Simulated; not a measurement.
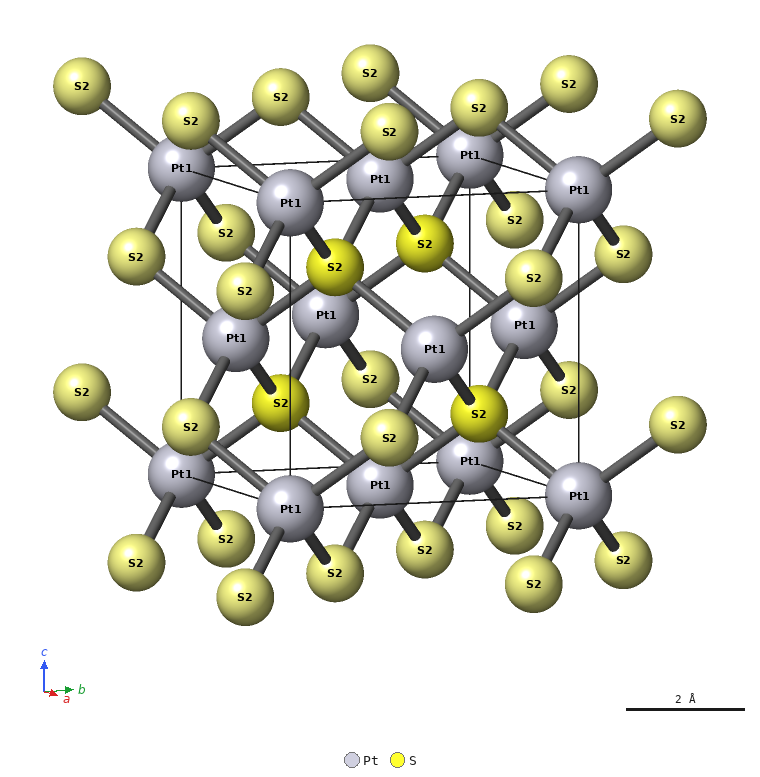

*The structure (ball-and-stick view of the cell 4 times as large as that of the calculation, set on its symmetry axes, seen slightly off an axis; neighbours outside the cell are drawn fainter; atoms are numbered from 1 in the order of the input).*

## Single-point calculation of PtS

- system: PtS (F-43m, 2 atoms in the cell)
- method: DFT PBE, scalar-relativistic, plane waves, PAW, spin-polarised

The structure was made by swapping elements on the sites of another compound; it need not be a known phase. It belongs to a series of runs on one base structure; here: zinc blende type (F-43m, No. 216). Figures and captions count atoms from 1; the log counts them from 0 in places.

## What the program printed
```
Engine: dft, x86_64-unknown-linux-gnu
Pseudopotentials: kind: paw
Pseudopotential: Pt, paw, valence charge 18, recommended cutoff 420 eV (normal), Pt.paw
Pseudopotential: S, paw, valence charge 6, recommended cutoff 420 eV (normal), S.paw
Functional definition: PBE
  parameter kappa = 0.804
  parameter beta = 0.06672455060314922
  exchange = pbe_x(kappa = kappa, mu = beta*pi^2/3)
  correlation = pbe_c(beta = beta)
Crystal: 2 atoms, lattice volume = 36.436 Å³
Basis set: ecut = 420 eV, 725 PW (Γ), exchange–correlation on 50×50×50 points (8 copies of the dense FFT grid, shifted against one another)
Bands: 17, of which v1, the nominal top of the filled ones, is band 12 counted from 1 (11 counted from 0)
Symmetry: 24 space group operations
Space group: F-43m (ITA 216), of the structure as read, at distance tolerance 3.3e-5 Å
Magnetic group: BNS 216.74 (UNI 1576), of the structure as read, at distance tolerance 3.3e-5 Å
k-points: 16 of 216 (time reversal used)
Non-local potential: Pt, projectors of the file, l = 0: 3, l = 1: 2, l = 2: 2, l = 3: 1
Non-local potential: S, projectors of the file, l = 0: 2, l = 1: 2, l = 2: 2
PAW form: soft (Blöchl's): semilocal exchange-correlation on the pseudo side does not see the compensation charge
PAW one-centre angular grid: Pt, 590 points (default); XC on 64 Gauss nodes
PAW one-centre angular grid: S, 110 points (default); XC on 64 Gauss nodes
Initial density: superposition of atomic densities (chi_scale 0.1, normalization cell)
Starting moments: Σ|m| = 1 μB on 1 of 2 sites
Initial wavefunctions: pseudopotential atomic-orbital guess
Functional: x = pbe(κ = 0.804, μ = 0.2195149727645171), c = pbe(β = 0.06672455060314922)
SCF iter   1: F=—  HF=-13425.290616 eV  |F-HF|=—  |Δ(HF+E_count)|=         —  Δρ=5.91e-2 (↑5.91e-2 ↓2.57e-2)  dr2=1.95e0  dr2_m=3.11e-1  M=0.327 μB ∫|m|=0.328 μB  β_m=0.30  ethr=3.10e-3  ⟨swp⟩=5.0  Hψ=2747  notcnv=0
preconditioner: auto → Kerker (q_TF=auto, 2.545 Å⁻¹)  [metal: Δε(μ)=0.031 eV  Ē_g=11.203 eV  σ=0.100 eV  W_gap=0.17  n_scr=14 (ndim 8)  ℏωp=24.6 eV  f_vac=0.000  D(μ)=2.28/eV (n_scr^D=14)]
spin=Collinear: Kerker preconditioning applied to the charge; magnetization (m = ρ↑ − ρ↓) channel mixes plain (no charge-response kernel on spin).
SCF iter   2: F=—  HF=-13424.993769 eV  |F-HF|=—  |Δ(HF+E_count)|=   2.97e-1  Δρ=3.86e-2 (↑3.86e-2 ↓2.06e-2)  dr2=5.68e-1  dr2_m=1.86e-1  M=0.266 μB ∫|m|=0.267 μB  β_m=0.30  ethr=3.10e-3  ⟨swp⟩=2.0  Hψ=929  notcnv=0  defer=27
SCF iter   3: F=—  HF=-13424.893600 eV  |F-HF|=—  |Δ(HF+E_count)|=   1.00e-1  Δρ=2.16e-2 (↑1.73e-2 ↓2.16e-2)  dr2=3.39e-2  dr2_m=1.10e-1  M=0.227 μB ∫|m|=0.227 μB  β_m=0.30  ethr=2.37e-3  ⟨swp⟩=2.2  Hψ=809  notcnv=0  defer=27
SCF iter   4: F=—  HF=-13424.908339 eV  |F-HF|=—  |Δ(HF+E_count)|=   1.47e-2  Δρ=1.44e-2 (↑1.44e-2 ↓1.27e-2)  dr2=3.63e-3  dr2_m=6.07e-2  M=0.207 μB ∫|m|=0.207 μB  β_m=0.30  ethr=1.41e-4  ⟨swp⟩=2.3  Hψ=1132  notcnv=0  defer=26
SCF iter   5: F=—  HF=-13424.915932 eV  |F-HF|=—  |Δ(HF+E_count)|=   7.59e-3  Δρ=1.04e-2 (↑1.04e-2 ↓1.03e-2)  dr2=5.11e-4  dr2_m=3.56e-2  M=0.179 μB ∫|m|=0.179 μB  β_m=0.30  ethr=1.51e-5  ⟨swp⟩=1.5  Hψ=607  notcnv=0  defer=26
SCF iter   6: F=—  HF=-13424.921145 eV  |F-HF|=—  |Δ(HF+E_count)|=   5.21e-3  Δρ=8.08e-3 (↑8.08e-3 ↓7.76e-3)  dr2=9.44e-5  dr2_m=2.09e-2  M=0.157 μB ∫|m|=0.157 μB  β_m=0.30  ethr=2.13e-6  ⟨swp⟩=2.0  Hψ=883  notcnv=0  defer=26
SCF iter   7: F=—  HF=-13424.924078 eV  |F-HF|=—  |Δ(HF+E_count)|=   2.93e-3  Δρ=6.21e-3 (↑6.12e-3 ↓6.21e-3)  dr2=2.27e-5  dr2_m=1.27e-2  M=0.135 μB ∫|m|=0.135 μB  β_m=0.30  ethr=3.93e-7  ⟨swp⟩=2.3  Hψ=832  notcnv=0  defer=26
Mixer restart at iter 7: flushing history
spin-set hold released at iteration 7 (site moments contracting): the magnetisation degrees of freedom join the quasi-Newton model from the next iteration; the mixer history was flushed
SCF iter   8: F=—  HF=-13424.925937 eV  |F-HF|=—  |Δ(HF+E_count)|=   1.86e-3  Δρ=4.89e-3 (↑4.79e-3 ↓4.89e-3)  dr2=2.05e-5  dr2_m=7.82e-3  M=0.117 μB ∫|m|=0.117 μB  β_m=0.61  ethr=9.45e-8  ⟨swp⟩=2.0  Hψ=820  notcnv=0  defer=26
SCF iter   9: F=—  HF=-13424.929387 eV  |F-HF|=—  |Δ(HF+E_count)|=   3.45e-3  Δρ=8.19e-4 (↑8.19e-4 ↓7.93e-4)  dr2=3.09e-6  dr2_m=2.16e-4  M=0.040 μB ∫|m|=0.040 μB  β_m=0.82  ethr=8.55e-8  ⟨swp⟩=3.1  Hψ=1040  notcnv=0  defer=26
SCF iter  10: F=—  HF=-13424.929628 eV  |F-HF|=—  |Δ(HF+E_count)|=   2.41e-4  Δρ=3.01e-4 (↑2.89e-4 ↓3.01e-4)  dr2=1.09e-6  dr2_m=2.89e-5  M=0.016 μB ∫|m|=0.016 μB  β_m=0.91  ethr=1.29e-8  ⟨swp⟩=3.4  Hψ=1140  notcnv=0  defer=26
SCF iter  11: F=—  HF=-13424.929661 eV  |F-HF|=—  |Δ(HF+E_count)|=   3.32e-5  Δρ=4.89e-5 (↑4.17e-5 ↓4.89e-5)  dr2=1.72e-6  dr2_m=3.98e-7  M=0.002 μB ∫|m|=0.002 μB  β_m=0.86  ethr=4.53e-9  ⟨swp⟩=3.1  Hψ=1120  notcnv=0  defer=26
iter 12 did not close the SCF: its close was put off for a magnetic moment that had not settled (scf_convergence_deferred on its scf_iter line)
SCF iter  12: F=-13424.929662 eV  HF=-13424.929661 eV  |F-HF|=1.74e-8  |Δ(HF+E_count)|=   3.46e-7  Δρ=1.25e-5 (↑1.25e-5 ↓9.44e-6)  dr2=2.76e-8  dr2_m=3.48e-8  M=0.000 μB ∫|m|=0.000 μB  β_m=0.93  ethr=4.17e-10  ⟨swp⟩=5.2  Hψ=2378  notcnv=0
iter 13 did not close the SCF: its close was put off for a magnetic moment that had not settled (scf_convergence_deferred on its scf_iter line)
SCF iter  13: F=-13424.929662 eV  HF=-13424.929662 eV  |F-HF|=5.78e-10  |Δ(HF+E_count)|=   4.06e-8  Δρ=1.32e-6 (↑1.32e-6 ↓1.09e-6)  dr2=9.16e-10  dr2_m=3.37e-10  M=0.000 μB ∫|m|=0.000 μB  β_m=0.96  ethr=1.15e-10  ⟨swp⟩=1.6  Hψ=1617  notcnv=0
SCF iter  14: F=-13424.929662 eV  HF=-13424.929662 eV  |F-HF|=1.35e-10  |Δ(HF+E_count)|=  8.55e-10  Δρ=2.74e-7 (↑2.67e-7 ↓2.74e-7)  dr2=1.55e-10  dr2_m=2.48e-12  M=-0.000 μB ∫|m|=0.000 μB  ethr=3.82e-12  ⟨swp⟩=1.0  Hψ=1451  notcnv=0
WARN: the starting moments were not kept: the SCF closed with an absolute magnetisation of 4.1e-6 μB, where they sum to 1 μB in size (1 site). That is at most 0.1 of that sum. Measured as dr2_m measures the in/out step, that magnetisation stands 3.1e-12 eV from none, at or under the dr2_threshold of 1.0e-7 eV: it is no larger than a step whose dr2_m would equal this threshold. The system may hold no moment; this SCF shows only that its start led to no more than that. To try another start: raise the starting moments (crystal.atoms[].spin, magnetization.per_species, magnetization.initial_magnetization, or on a non-collinear deck that types none of these the spinor_matrix: blocks that start its atoms; where the total moment is fixed, keep their sum and leave initial_magnetization as it is; typed ones take the place of any that the run laid by itself, positive ones on a crystal's lanthanoids without a Hubbard term where scf.initial_density.shell_occupations: [] is typed) or, if the notice of its spin-set hold's release reads "site moments contracting" or "site moments show no strong build", lengthen the hold (scf.mixing.spin_hold: { on: { confirm: 4 } }). Each may lead to a state that holds a moment. A second SCF, from the converged charge density, with the starting moments and any scf.initial_density.shell_occupations laid on it anew, would have followed, and was not run: the deck does not ask for one (magnetization.retry_lost_moments is false, the default). To let it run, set magnetization.retry_lost_moments: true and run the deck again, where that key's refused combinations let it; where memory then withholds it, that run's warning says so.
SCF 1 converged in 14 iterations: F = -13424.929662 eV  dr2 = 1.55e-10
  greatest PAW one-centre occupation: 1.000 electrons in one spin orbital (limit 2), on the Pt atom at site 0 (counted from 0), in its partial waves of l = 0
```

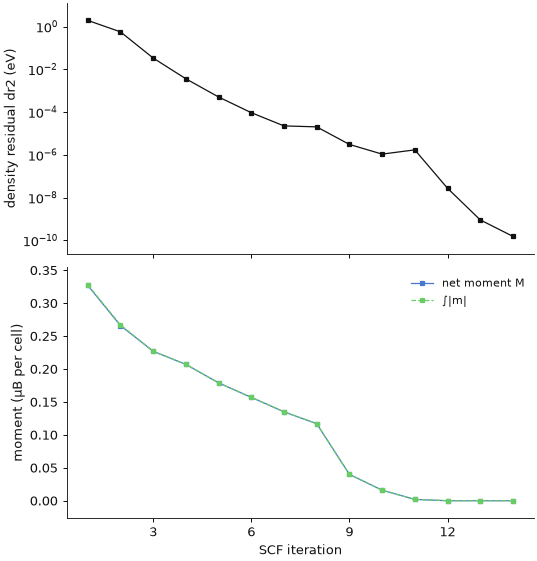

*Convergence of the self-consistent field: density residual dr2 and magnetic moment against the SCF iteration.*

The residual falls almost steadily, with no more than small rises. The net moment goes from 0.3 to 0.0 μB per cell, and ∫|m| falls to zero.

```
SCF converged after 14 iterations
Magnetization: -0.0000 μB (12.0000 up, 12.0000 down)
Absolute magnetization: 0.0000 μB (∫|ρ↑−ρ↓|, with the PAW one-centre terms)
Spin contamination: 0.0000 ħ² per cell (⟨S²⟩ above its minimum at these occupations)
Per-site moments (μB) at R_I (Å): [(-1.9220880394725988e-6, 0.9399852081332529), (-7.394897807412343e-7, 0.9399852081332529)]
Free energy (F): -13424.929662 eV
Harris-Foulkes:  -13424.929662 eV  (|F-HF|=1.35e-10)
Internal energy: -13424.916805 eV  (E = F + TS)
E sigma→0 (E₀):  -13424.923233 eV
Entropy (-TS):   -0.012857 eV (-6.428 meV/atom)
Fermi energy:    13.445023 eV
--- Per-component energies (eV) ---
  E_band       = -284.093304
  E_kinetic    = 749.598560
  E_local      = -2410.001954  (includes V_loc(G=0)·N_el)
  E_nonlocal   = 228.425648
  E_hartree    = 917.077645
  E_xc         = -359.789380
  E_vxc        = -391.559621  (∫ρ·V_xc dr)
  E_paw        = -10055.086556  (= ΣΔE_a)
  E_vpaw       = -294.711556  (= ΣTr[D̂ρ^β])
  E_aug_tail   = 0.000205  (compensation charges beyond the density's cutoff)
  E_ewald      = -2495.140973
  E_smearing   = -0.012857  (= −TS)
  E_closure    = -0.000000  (closes the sum)
  Σ components = -13424.929662   (vs F -13424.929662, Δ=0.00e0)
--- Forces (eV/Å), atoms counted from 1 ---
  atom   1  Pt     0.00000000    -0.00000000    -0.00000000
  atom   2  S      0.00000000    -0.00000000    -0.00000000
  max |Σ_I F_I| component: 6.66e-16 eV/Å
--- Stress (GPa, compression-positive) ---
       12.319805      -0.000000       0.000000
       -0.000000      12.319805      -0.000000
       -0.000000      -0.000000      12.319805
  P = ⅓ Tr σ = 12.3198 GPa (123.198 kbar)
--- Band table (eV; the first three rows and the last of 32) ---
  k-point 0 ↑: bands = ["-85.4550", "-39.7332", "-39.7332", "-39.7332", "-2.3433", "6.4621", "6.4621", "6.4621", "9.8235", "9.8235", "14.5740", "15.9848", "15.9848", "15.9848", "20.3369", "20.3369", "20.3369"]
  k-point 1 ↑: bands = ["-85.4549", "-39.7372", "-39.7338", "-39.7338", "-2.1148", "6.2718", "6.5937", "6.5937", "9.7868", "9.7868", "14.1119", "15.5782", "15.5782", "15.8854", "19.7487", "20.7573", "20.7573"]
  k-point 2 ↑: bands = ["-85.4548", "-39.7454", "-39.7352", "-39.7352", "-1.6280", "6.1390", "6.8212", "6.8212", "9.9047", "9.9047", "11.7418", "14.5680", "14.5680", "16.6359", "20.4465", "21.4637", "21.4637"]
  k-point 15 ↓: bands = ["-85.4546", "-39.7472", "-39.7416", "-39.7395", "-1.0349", "6.0017", "7.2276", "7.8902", "9.7388", "9.8261", "10.5245", "11.6380", "12.8422", "19.4999", "19.6858", "22.3359", "22.6349"]
--- Löwdin populations: 2 sites ---
  site symbol       q [e]    m [muB]
     0     Pt     17.5202    -0.0000
     1      S      6.1730    -0.0000
  spilling = 0.012781 (of n_electrons = 24.000000)
```

## File populations.tsv
```
# site	symbol	l	j	q_up	q_dn
# orbitals = lowdin
# n_electrons = 24.000000
# spilling = 0.012781
0	Pt	0_5S	-	0.991356	0.991356
0	Pt	0_6S	-	0.339278	0.339278
0	Pt	1_5P	-	2.996123	2.996123
0	Pt	2_5D	-	4.433356	4.433359
1	S	0_3S	-	0.884603	0.884603
1	S	1_3P	-	2.201913	2.201915
```

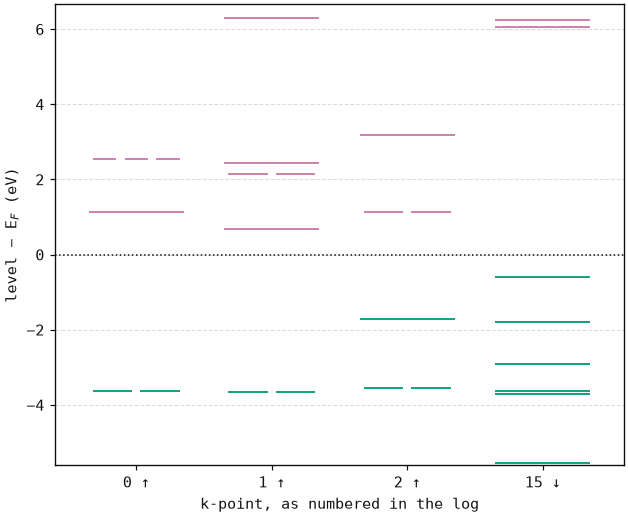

*Kohn–Sham levels near the Fermi level (dotted) at the few k-points that the log prints; levels within 0.02 eV of each other stand side by side.*

The system is metallic on the full mesh.

The run was set up as follows.

## Input file
```yaml
crystal:
  lattice:
    - [0.0, 2.631276184, 2.631276184]
    - [2.631276184, 0.0, 2.631276184]
    - [2.631276184, 2.631276184, 0.0]
  atoms:
    - { symbol: Pt, position: [0.0, 0.0, 0.0], spin: 1.0 }
    - { symbol: S, position: [0.75, 0.75, 0.75] }
basis:
  ecutwfc: 420
kpoints:
  mp_grid: { grid: [6, 6, 6] }
hamiltonian:
  xc: pbe
scf:
  occupations: { method: gaussian, width: 0.1 }
  lower_state_search: "off"
output:
  forces: true
  stress: true
  eigenvalues: true
  populations: true
magnetization:
  spin_polarized: true
```

Launch command:
```bash
dft run input.yaml --threads 1 --pin off --max-ram 2560MiB --backend cpu --events-out ev --progress --plain --runs-dir out
```

## Results in brief

| quantity | value |
| --- | --- |
| outcome | converged |
| space group (tolerance 0.01 Å) | F-43m (216) |
| electrons treated | 24 |
| free energy | −13424.9297 eV |
| Fermi energy | 13.445 eV |
| gap on the k-point mesh | none (metallic) |
| net moment of the cell | 0.00 μB |
| integrated absolute moment | 0.00 μB |
| pressure | 12.32 GPa |
| largest force (length of the vector) | under 0.001 eV/Å |
| hardware | 1 thread of Intel Xeon @ 2.50GHz (Skylake/Cascade Lake), 16 GiB of memory available, shared host |
| wall time | 3.3 s |
| peak memory | 0.35 GiB |

## Remarks

The program warns: some starting moments were not kept. Spin–orbit coupling is left out, which matters for Pt. The cell is under a pressure of 12.3 GPa at this level, so it is not at its equilibrium volume.
